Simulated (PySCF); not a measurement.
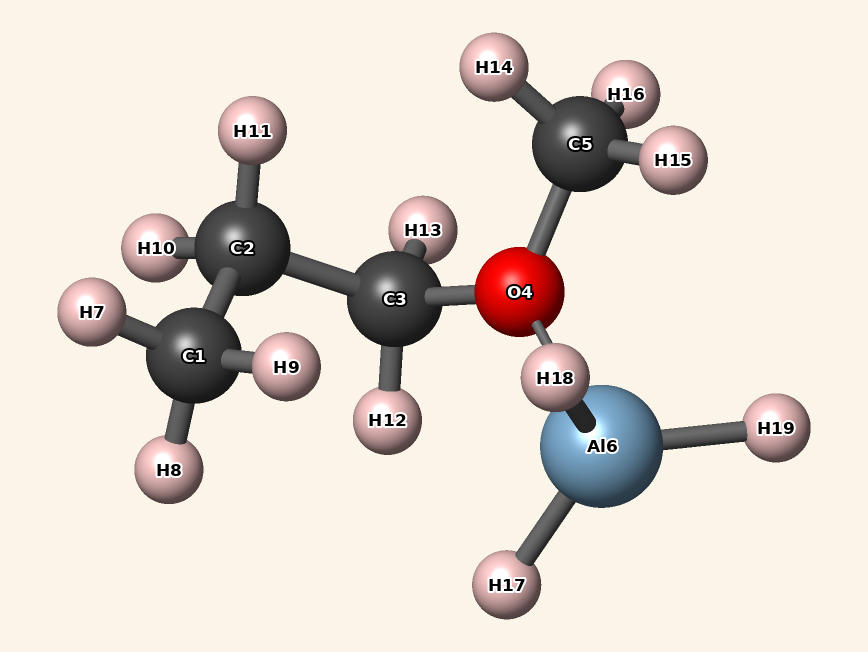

The thickness of each stick grows with its Mayer bond order. Computed geometry: GFN2-xTB optimisation. No frequency run is at hand to confirm it as a minimum. Computed with PBE0/pcSseg-1 (PySCF 2.14.0).

Which bond between heavy atoms has the lowest Mayer bond order?

Answer. O4–Al6, 0.29, at 1.880 Å.

List the Mayer bond orders of C1–C2, C2–C3, C3–O4, O4–C5, O4–Al6 (bonds between heavy atoms, one of each equivalent set).

```tsv
bond	Mayer order	length (Å)
C1–C2	1.04	1.523
C2–C3	1.04	1.528
C3–O4	0.79	1.418
O4–C5	0.84	1.409
O4–Al6	0.29	1.880
```

The geometry is semi-empirical. Around Al such bond lengths and angles can be off by a tenth of an ångström or more and by several degrees, and values that hang on the shape move with them.

Cost: the PBE0/pcSseg-1 NMR shielding run behind this (19 atoms in its input) needed 22 s on one thread of Arm Neoverse V2, with a peak memory of 0.8 GiB. The host was shared, so the time is rough.
